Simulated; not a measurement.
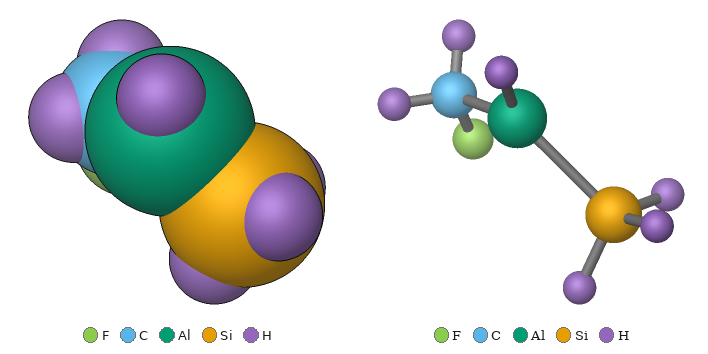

Two views of one molecule.

Identify the structure.

The molecule is CH₆AlFSi. SMILES: `F[CH2][AlH][SiH3]`. Among its groups: C–F bond, Si–H bond. The point group is Cs. Coordination: 1 C tetrahedral; 1 Al trigonal planar; 1 Si tetrahedral.

More results for the same structure follow; atom numbers are the same in all pictures, views and colours differ. The geometry was computed by an optimisation with PBE0-D4/def2-TZVP.

## Shape

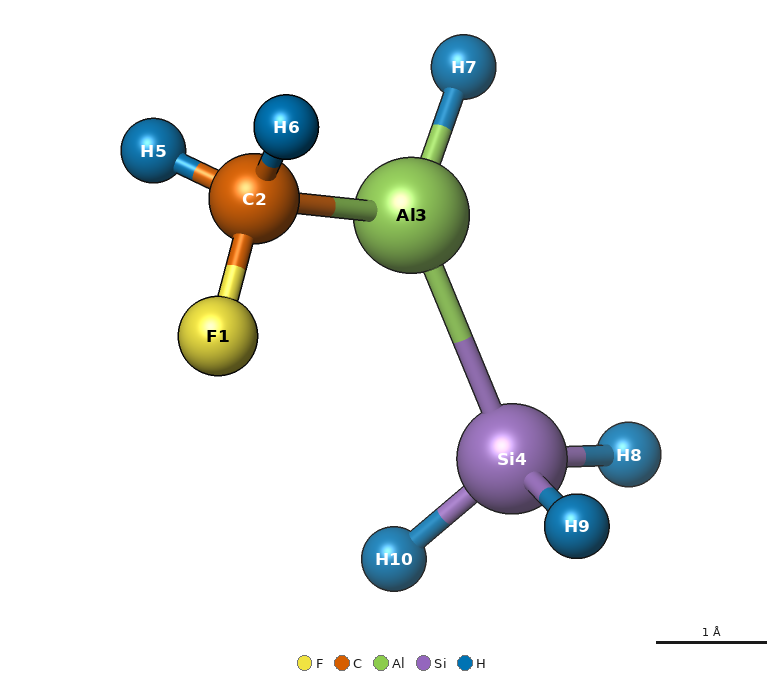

Numbered structure.

Give these bond angles: F1–C2–Al3, F1–C2–H5, Al3–C2–H5, C2–Al3–Si4, C2–Al3–H7, Si4–Al3–H7, Al3–Si4–H8, Al3–Si4–H9.

```
     angle  degrees
 F1–C2–Al3    111.4
  F1–C2–H5    107.7
 Al3–C2–H5    112.0
C2–Al3–Si4    118.8
 C2–Al3–H7    116.8
Si4–Al3–H7    124.5
Al3–Si4–H8    112.8
Al3–Si4–H9    110.5
```

## Electronic properties

Level of theory: RKS CAM-B3LYP-D4/def2-TZVPP.

Question: Estimate the dispersion correction.

Answer: −14.4 kJ/mol.

Question: Estimate the HOMO energy (Kohn–Sham orbital).

Answer: −8.81 eV.

Question: What is the LUMO energy (Kohn–Sham orbital)?

Answer: −1.03 eV.

## Dipole moment

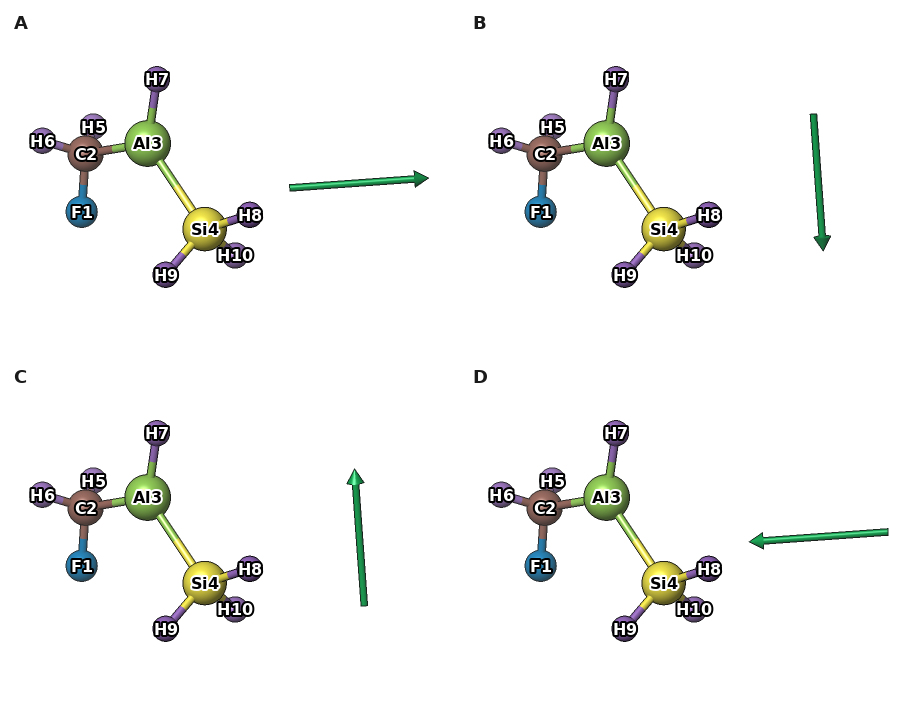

The same molecule four times, each with an arrow. Method: RKS ωB97M-V/def2-TZVPP.

Question: Which arrow points along the dipole moment, from the negative to the positive end?

Answer: C. The dipole moment is 1.70 D; it points from the side of H9, H10 to the side of H7 (the outermost atoms at the two ends).

## Vibrations

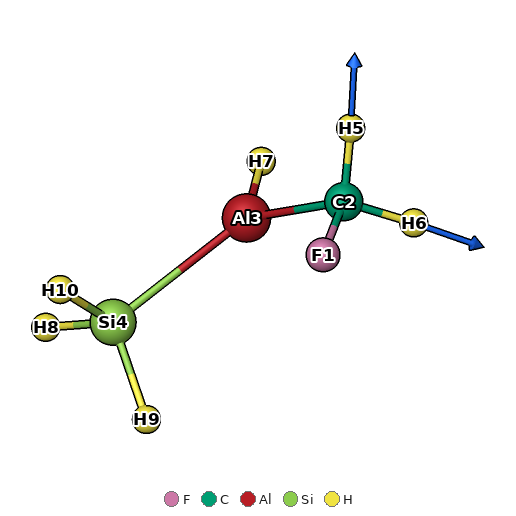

The arrows show one normal mode. Harmonic vibrations computed with RKS PBE0-D4/def2-TZVP at a stationary point of the same level.

Question: What kind of motion is it?

Answer: Mostly in-phase stretching of 2 C–H bonds.

Question: Estimate its harmonic wavenumber.

Answer: 3008 cm⁻¹; it is mode 23 of 24 counted from the lowest.

Wall times with 10 atoms in the input: CAM-B3LYP-D4/def2-TZVPP single point, 4.5 s; wB97M-V/def2-TZVPP single point, 16 s; PBE0-D4/def2-TZVP relaxation, 36 s; PBE0-D4/def2-TZVP vibrational analysis, 2.8 min. They ran on 2 threads of Arm Neoverse V1. Launch command: `dft run in.yaml --threads 2 --pin off --events-out ev --progress --plain --max-ram 4352MiB`. Each time covers all that its run computed. The hosts were shared, and the program was a development build.
